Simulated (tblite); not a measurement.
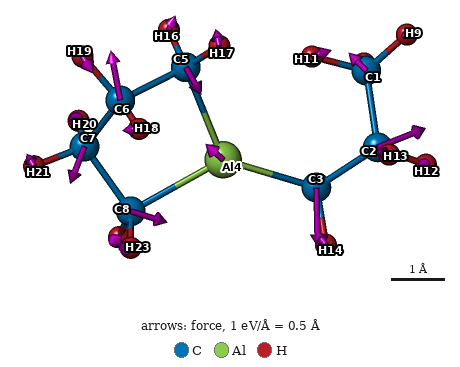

Starting geometry of C7H15Al with the computed forces as purple arrows. Style: ball-and-stick. Shown from a free direction.

The calculation used tblite 0.8.0, GFN2-xTB geometry optimisation, gas phase. 

Q: Is this structure relaxed? If not, where do the atoms go?

A: It isn't relaxed: the largest force vector, on C atoms, is 2.29 eV/Å. The final displacements follow the starting forces only in part (cosine between the two patterns 0.34). The largest moves after the best rigid fit, 0.29 Å, are those of H atoms. Largest moves by element: H 0.29 Å, C 0.18 Å, Al 0.07 Å. Near-neighbour distances that change, for instance: Al–C 1.934 → 2.002 Å, C–C 1.491 → 1.535 Å, C–H 1.135 → 1.101 Å, C–H 1.119 → 1.096 Å. Among the angles between lasting bonds that change: Al–C–H 108.6° → 119.3°, H–C–H 116.2° → 105.5°, H–C–H 114.4° → 105.4°. The energy falls by 64.2 kJ/mol in 63 geometry steps.

The GFN2-xTB geometry optimisation behind this (23 atoms in its input) took 0.59 s of wall time on one thread of Arm Neoverse V1, with a peak memory of 0.18 GiB. The host was shared with other jobs, which can slow a run.
